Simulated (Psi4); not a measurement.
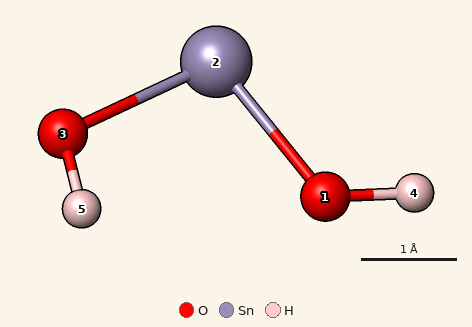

Fig. 1: The input geometry (ball-and-stick view, seen at a tilt; atoms are numbered from 1 in the order of the input). Sticks mark near contacts.

SnH2O2: field calculation

The run: field calculation of SnH2O2, SMILES [OH][Sn][OH]. Method and program: B3LYP*/def2-SVP, RKS, core potentials def2, in an applied electric field, ddCOSMO solvent n-heptane (Psi4 1.11).

The geometry comes from this level: PBE0-D4/def2-TZVP.

Input (h2o2sn.in)
```
memory 1.6 GB

molecule mol {
  0 1
  O
  Sn 1 r2
  O 2 r3 1 a3
  H 1 r4 2 a4 3 d4
  H 3 r5 2 a5 1 d5

  r2 = 1.987331
  r3 = 1.966349
  a3 = 91.90239
  r4 = 0.960047
  a4 = 116.91622
  d4 = 179.97582
  r5 = 0.963553
  a5 = 111.88835
  d5 = 0.00126
  units angstrom
  symmetry c1
  no_reorient
  no_com
}

set {
  basis def2-SVP
  scf_type disk_df
  perturb_h true
  perturb_with dipole
  perturb_dipole [0.0, 0.0, 0.01]
  ddx true
  ddx_model cosmo
  ddx_solvent heptane
  ddx_radii_set uff
}

e, wfn = energy('b3lyps', return_wfn=True)
print_variables()
```

Launch command:
```bash
psi4 -n 1 h2o2sn.in h2o2sn.out
```

Log
```
Psi4 1.11 release

  PCM or DDX continuum solvation does not make use of molecular symmetry: further calculations in C1 point group.

   => Loading Basis Set <=

    Name: DEF2-SVP
    Role: ORBITAL
    Keyword: BASIS

    !!!  WARNING: ECP capability is in beta. Please check occupations closely.  !!!

         ---------------------------------------------------------
                                   SCF
                              RKS Reference
                        1 Threads,   1525 MiB Core
         ---------------------------------------------------------

  ==> Geometry <==

    Molecular point group: c1
    Full point group: C1

    Geometry (in Angstrom), charge = 0, multiplicity = 1:

       Center              X                  Y                   Z               Mass
    ------------   -----------------  -----------------  -----------------  -----------------
         O            0.000002236921     0.214049655185    -1.766375387808    15.994914619570
         SN           0.000002236921     0.214049655185     0.220955612192   119.902201630000
         O            0.000002236921    -1.751215556283     0.286232241951    15.994914619570
         H           -0.000359031512     1.070094123937    -2.200976330299     1.007825032230
         H            0.000021899042    -2.139910348196    -0.595442722059     1.007825032230

  Running in c1 symmetry.

  Rotational constants: A =      0.32310  B =      0.23682  C =      0.13666 [cm^-1]
  Rotational constants: A =   9686.42781  B =   7099.68253  C =   4096.87301 [MHz]
  Nuclear repulsion =  126.853153686357700

  Charge       = 0
  Multiplicity = 1
  Electrons    = 40
  Nalpha       = 20
  Nbeta        = 20

  ==> Algorithm <==

  SCF Algorithm Type is DISK_DF.
  DIIS enabled.
  MOM disabled.
  Fractional occupation disabled.
  Guess Type is SAD.
  Energy threshold   = 1.00e-06
  Density threshold  = 1.00e-06
  Integral threshold = 1.00e-12

  ==> Primary Basis <==

  Basis Set: DEF2-SVP
    Blend: DEF2-SVP
    Number of shells: 28
    Number of basis functions: 64
    Number of Cartesian functions: 68
    Spherical Harmonics?: true
    Max angular momentum: 2

  Core potential: DEF2-SVP
    Number of shells: 4
    Number of ECP primitives: 18
    Number of ECP core electrons: 28
    Max angular momentum: 3

  ==> DFT Potential <==

   => LibXC <=

    Version 7.1.2

   => Composite Functional: B3LYPS <=

    B3LYPs Hyb-GGA Exchange-Correlation Functional

    Deriv               =              1
    GGA                 =           TRUE
    Meta                =          FALSE

    Exchange Hybrid     =           TRUE
    MP2 Hybrid          =          FALSE

   => Exchange Functionals <=

    0.1300   Slater exchange
    0.7200         Becke 88

   => Exact (HF) Exchange <=

    0.1500               HF

   => Correlation Functionals <=

    0.1900   Vosko, Wilk & Nusair (VWN5_RPA)
    0.8100   Lee, Yang & Parr

   => LibXC Density Thresholds  <==

    XC_HYB_GGA_XC_B3LYPS:  1.00E-15

   => Molecular Quadrature <=

    Radial Scheme          =       TREUTLER
    Pruning Scheme         =           NONE
    Nuclear Scheme         =       TREUTLER

    Blocking Scheme        =         OCTREE
    BS radius alpha        =              1
    Pruning alpha          =              1
    Radial Points          =             75
    Spherical Points       =            302
    Total Points           =         108758
    Total Blocks           =            879
    Max Points             =            256
    Max Functions          =             64
    Weights Tolerance      =       1.00E-15

   => Loading Basis Set <=

    Name: (DEF2-SVP AUX)
    Role: JKFIT
    Keyword: DF_BASIS_SCF

  +----------------------------------------------------------------+
  |                                                                |
  |                        888      888 Y8b    d8Y                 |
  |                        888      888  Y8b  d8Y                  |
  |                        888      888   Y8888Y                   |
  |                    .d88888  .d88888    Y88Y                    |
  |                   d88  888 d88  888    d88b                    |
  |                   888  888 888  888   d8888b                   |
  |                   Y88b 888 Y88b 888  d8Y  Y8b                  |
  |                     Y88888   Y88888 d8Y    Y8b                 |
  |                                                                |
  |                              |
  |                         Version: 0.7.0                         |
  |                                                                |
  +----------------------------------------------------------------+
    enable_fmm              = True
    eta                     = 0.1
    fmm_local_lmax          = 6
    fmm_multipole_lmax      = 9
    incore                  = False
    jacobi_n_diis           = 20
    lmax                    = 9
    logfile                 =
    maxiter                 = 100
    n_lebedev               = 302
    n_proc                  = 1
    shift                   = -1.0
    solvent_kappa           = 0.0
    solvent_epsilon         = 1.9113
    solvent_epsilon_optical = 1.918
    tol                     = 1e-08

    DDX numerical integration setup:

    dft_block_scheme     = ATOMIC
    dft_nuclear_scheme   = BECKE
    dft_pruning_scheme   = ROBUST
    dft_radial_points    = 35
    dft_radial_scheme    = BECKE
    dft_spherical_points = 110

    Cavity sphere setup (in Angstrom):

    Charge       X            Y            Z          Radius
    ------   ----------   ----------   ----------   ----------
      8.00     0.000002     0.214050    -1.766375     1.925000
     22.00     0.000002     0.214050     0.220956     2.415600
      8.00     0.000002    -1.751216     0.286232     1.925000
      1.00    -0.000359     1.070094    -2.200976     1.587300
      1.00     0.000022    -2.139910    -0.595443     1.587300

    Cavity sphere setup (in Bohr):

    Charge       X            Y            Z          Radius
    ------   ----------   ----------   ----------   ----------
      8.00     0.000004     0.404495    -3.337966     3.637723
     22.00     0.000004     0.404495     0.417546     4.564822
      8.00     0.000004    -3.309318     0.540901     3.637723
      1.00    -0.000678     2.022185    -4.159242     2.999562
      1.00     0.000041    -4.043844    -1.125224     2.999562

  ==> Integral Setup <==

  ==> DiskDFJK: Density-Fitted J/K Matrices <==

    J tasked:                  Yes
    K tasked:                  Yes
    wK tasked:                  No
    Integrals threads:           1
    Memory [MiB]:              975
    Algorithm:                Core
    Integral Cache:           NONE
    Schwarz Cutoff:          1E-12
    Fitting Condition:       1E-10

   => Auxiliary Basis Set <=

  Basis Set: (DEF2-SVP AUX)
    Blend: DEF2-UNIVERSAL-JKFIT
    Number of shells: 108
    Number of basis functions: 408
    Number of Cartesian functions: 535
    Spherical Harmonics?: true
    Max angular momentum: 5

  Cached 100.0% of DFT collocation blocks in 0.165 [GiB].

  Perturbing V by 0.010000 mu(z).
  Minimum eigenvalue in the overlap matrix is 3.3422423942E-02.
  Reciprocal condition number of the overlap matrix is 8.3666869229E-03.
    Using symmetric orthogonalization.

  ==> Pre-Iterations <==

  SCF Guess: Superposition of Atomic Densities via on-the-fly atomic UHF (no occupation information).

   -------------------------
    Irrep   Nso     Nmo
   -------------------------
     A         64      64
   -------------------------
    Total      64      64
   -------------------------

  ==> Iterations <==

                           Total Energy        Delta E     RMS |[F,P]|

   @DF-RKS iter SAD:  -364.02891805189080   -3.64029e+02   0.00000e+00
   @DF-RKS iter   1:  -365.36258361253158   -1.33367e+00   1.69749e-02 DIIS/ADIIS
   @DF-RKS iter   2:  -362.93368142703827    2.42890e+00   3.66074e-02 DIIS/ADIIS
   @DF-RKS iter   3:  -365.79511056682094   -2.86143e+00   4.57912e-03 DIIS/ADIIS
   @DF-RKS iter   4:  -365.79314145303078    1.96911e-03   4.82611e-03 DIIS/ADIIS
   @DF-RKS iter   5:  -365.83124042254008   -3.80990e-02   8.54730e-04 DIIS/ADIIS
   @DF-RKS iter   6:  -365.83249713375085   -1.25671e-03   2.02306e-04 DIIS/ADIIS
   @DF-RKS iter   7:  -365.83257355406158   -7.64203e-05   3.23479e-05 DIIS
   @DF-RKS iter   8:  -365.83257521120021   -1.65714e-06   3.00936e-06 DIIS
   @DF-RKS iter   9:  -365.83257522571705   -1.45168e-08   3.72642e-07 DIIS
  Energy and wave function converged.

  ==> Post-Iterations <==

   Electrons on quadrature grid:
      Ntotal   =   39.9999970738 ; deviation = -2.926e-06

    Orbital Energies [Eh]
    ---------------------

    Doubly Occupied:

       1A    -19.007148     2A    -18.998688     3A     -5.042233
       4A     -3.397866     5A     -3.392053     6A     -3.388470
       7A     -1.012858     8A     -1.007017     9A     -0.998230
      10A     -0.995054    11A     -0.990804    12A     -0.907137
      13A     -0.878570    14A     -0.487974    15A     -0.433092
      16A     -0.347982    17A     -0.299307    18A     -0.295789
      19A     -0.263715    20A     -0.247933

    Virtual:

      21A     -0.072987    22A     -0.011997    23A      0.027142
      24A      0.107858    25A      0.139857    26A      0.176387
      27A      0.227022    28A      0.272744    29A      0.281944
      30A      0.373320    31A      0.377737    32A      0.389862
      33A      0.471625    34A      0.575364    35A      0.652088
      36A      0.691759    37A      0.974349    38A      0.978073
      39A      1.016877    40A      1.022648    41A      1.095484
      42A      1.180887    43A      1.264194    44A      1.313056
      45A      1.460586    46A      1.482503    47A      1.615987
      48A      1.660631    49A      2.231244    50A      2.243330
      51A      2.651453    52A      2.669469    53A      2.736166
      54A      2.748487    55A      2.959285    56A      2.964916
      57A      2.978550    58A      3.008022    59A      3.701307
      60A      3.717920    61A     14.379154    62A     14.945691
      63A     15.173518    64A     51.719254

    Final Occupation by Irrep:
              A
    DOCC [    20 ]
    NA   [    20 ]
    NB   [    20 ]

  @DF-RKS Final Energy:  -365.83257522571705

   => Energetics <=

    Nuclear Repulsion Energy =            126.8531536863577003
    One-Electron Energy =                -838.6793702636596208
    Two-Electron Energy =                 376.8470714522378557
    DFT Exchange-Correlation Energy =     -30.8486898640970324
    Empirical Dispersion Energy =           0.0000000000000000
    VV10 Nonlocal Energy =                  0.0000000000000000
    DD Solvation Energy =                 -0.0047402365559691
    Total Energy =                       -365.8325752257170507

Computation Completed

Properties will be evaluated at   0.000000,   0.000000,   0.000000 [a0]

Properties computed using the SCF density matrix

 Multipole Moments:

 ------------------------------------------------------------------------------------
     Multipole            Electronic (a.u.)      Nuclear  (a.u.)        Total (a.u.)
 ------------------------------------------------------------------------------------

 L = 1.  Multiply by 2.5417464519 to convert [e a0] to [Debye]
 Dipole X            :          0.0002522           -0.0004765           -0.0002242
 Dipole Y            :         17.3926456          -16.3613452            1.0313004
 Dipole Z            :         17.7709713          -18.4749845           -0.7040132
 Magnitude           :                                                    1.2486854

 ------------------------------------------------------------------------------------

	total time  =          5 seconds =       0.08 minutes

  Variable Map:
  ----------------------------------------------------------------------------
  "CURRENT ENERGY"              =>    -365.832575225717
  "CURRENT REFERENCE ENERGY"    =>    -365.832575225717
  "DD SOLVATION ENERGY"         =>      -0.004740236556
  "DFT FUNCTIONAL TOTAL ENERGY" =>    -365.827834989161
  "DFT TOTAL ENERGY"            =>    -365.827834989161
  "DFT VV10 ENERGY"             =>       0.000000000000
  "DFT XC ENERGY"               =>     -30.848689864097
  "GRID ELECTRONS ALPHA"        =>      19.999998536919
  "GRID ELECTRONS BETA"         =>      19.999998536919
  "GRID ELECTRONS TOTAL"        =>      39.999997073837
  "NUCLEAR REPULSION ENERGY"    =>     126.853153686358
  "ONE-ELECTRON ENERGY"         =>    -838.679370263660
  "PCM POLARIZATION ENERGY"     =>       0.000000000000
  "PE ENERGY"                   =>       0.000000000000
  "SCF ITERATION ENERGY"        =>    -365.832575225717
  "SCF ITERATIONS"              =>       9.000000000000
  "SCF TOTAL ENERGY"            =>    -365.832575225717
  "TWO-ELECTRON ENERGY"         =>     376.847071452238
  "XC GRID RADIAL POINTS"       =>      75.000000000000
  "XC GRID SPHERICAL POINTS"    =>     302.000000000000
  "XC GRID TOTAL POINTS"        =>  108758.000000000000

  Array Variable Map:
  ----------------------------------------------------------------------------
  "CURRENT DIPOLE"              =>      -0.000224225985 ... -0.704013219452 1 by 3
  "SCF DIPOLE"                  =>      -0.000224225985 ... -0.704013219452 1 by 3
  "SCF TOTAL ENERGIES"          =>    -364.028918051891 ... -365.832575225717 1 by 10

    Psi4 run time: 0:00:04.76
```

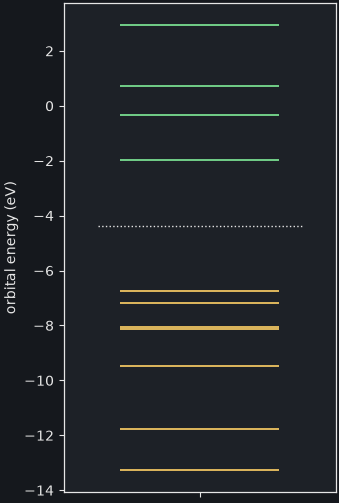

Fig. 2: Orbital energies near the frontier; the dotted line parts filled from empty levels, and levels within 0.02 eV of each other stand side by side. Highest filled −6.75 eV, lowest empty −1.99 eV, 4.76 eV apart.

Summary

```csv
quantity,value
outcome,converged
total energy,−365.832575 hartree
solvation energy,−0.004740 hartree
basis functions,64
HOMO,−6.75 eV
LUMO,−1.99 eV
dipole moment,3.17 D
hardware,"1 thread of AMD EPYC (Zen 5), 192 GiB of memory available, shared host"
wall time,6 s
peak memory,0.4 GiB
```
